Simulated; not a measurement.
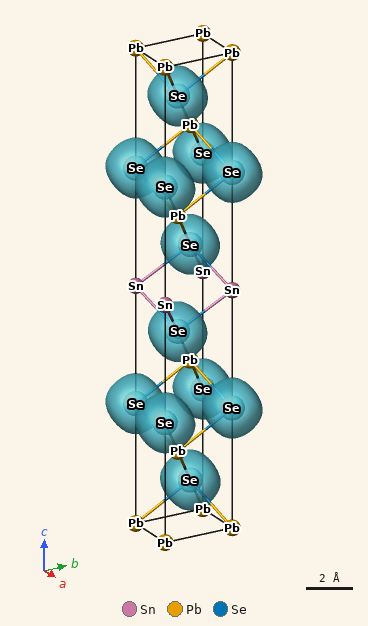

Figure 1: SnPb5Se6. Isosurface of the electron localisation function at 0.65 (cyan), seen slightly off an axis. Only the valence region is drawn (cores and ρ < 0.01 e/Å³ removed). Sticks mark near contacts.

Space group P-3m1; a structure generated by program, which may or may not match a known phase.

Method: DFT PBE, scalar-relativistic, plane waves, PAW.

```cif
data_structure
_symmetry_space_group_name_H-M 'P 1'
_symmetry_Int_Tables_number 1
_cell_length_a 4.3806
_cell_length_b 4.3806
_cell_length_c 21.4534
_cell_angle_alpha 90.000
_cell_angle_beta 90.000
_cell_angle_gamma 120.000
_cell_volume 356.53
loop_
_atom_site_label
_atom_site_type_symbol
_atom_site_fract_x
_atom_site_fract_y
_atom_site_fract_z
_atom_site_occupancy
Sn1 Sn 0.00000 0.00000 0.50000 1
Pb1 Pb 0.00000 0.00000 0.00000 1
Pb2 Pb 0.33333 0.66667 0.83197 1
Pb3 Pb 0.66667 0.33333 0.66397 1
Pb4 Pb 0.33333 0.66667 0.33603 1
Pb5 Pb 0.66667 0.33333 0.16803 1
Se1 Se 0.66667 0.33333 0.91598 1
Se2 Se 0.00000 0.00000 0.74795 1
Se3 Se 0.33333 0.66667 0.57946 1
Se4 Se 0.66667 0.33333 0.42054 1
Se5 Se 0.00000 0.00000 0.25205 1
Se6 Se 0.33333 0.66667 0.08402 1
```

**Describe the localisation domains.**

The surface consists of six regions wrapped around Se (the valence shell of each), counted in one cell of 12 atoms. Regions shared between cells count once.

Values along some short contacts:
Sn–Se (3.05 Å): the ELF is about 0.40 at the midpoint. Pb–Se (3.11 Å): the ELF is about 0.30 at the midpoint.

Timing: the PBE single point behind this (12 atoms in its input) took 11 min of wall time on one thread of Intel Xeon at 2.5 GHz (Skylake/Cascade Lake), with a peak memory of 2.1 GiB. Command: `dft run input.yaml --threads 1 --pin off --max-ram 2560MiB --backend cpu --events-out ev --progress --plain --runs-dir out`. The host was shared, so the time is rough. The program was a development build.
